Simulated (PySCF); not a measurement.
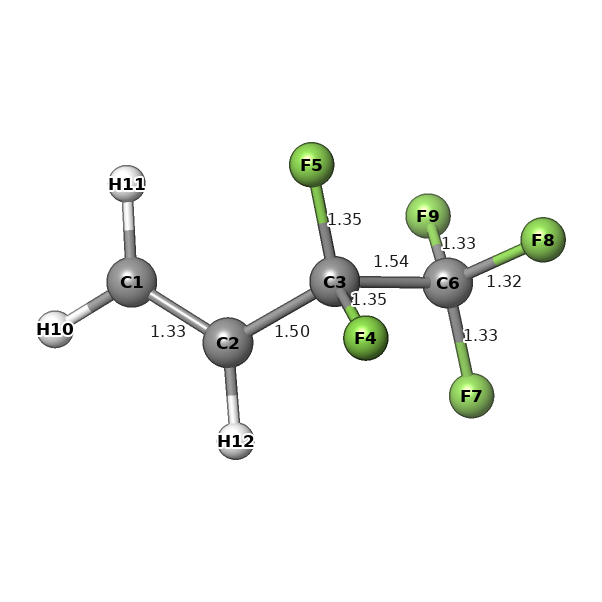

Bond lengths are marked in Å; every bond is drawn as one stick. The computed structure is the end point of a PBE0-D3(BJ)/def2-SVP optimisation. No frequency run is at hand to confirm it as a minimum.

Q: Which of the marked bonds are single, double, triple or aromatic?

A: C1–C2 double; C2–C3 single; C3–F4 single; C3–F5 single; C3–C6 single; C6–F7 single; C6–F8 single; C6–F9 single.

Q: Write the SMILES.

A: C=CC(F)(F)C(F)(F)F

The PBE0-D3(BJ)/def2-SVP geometry optimisation behind this (12 atoms in its input) needed 74 s on one thread (processor not recorded).
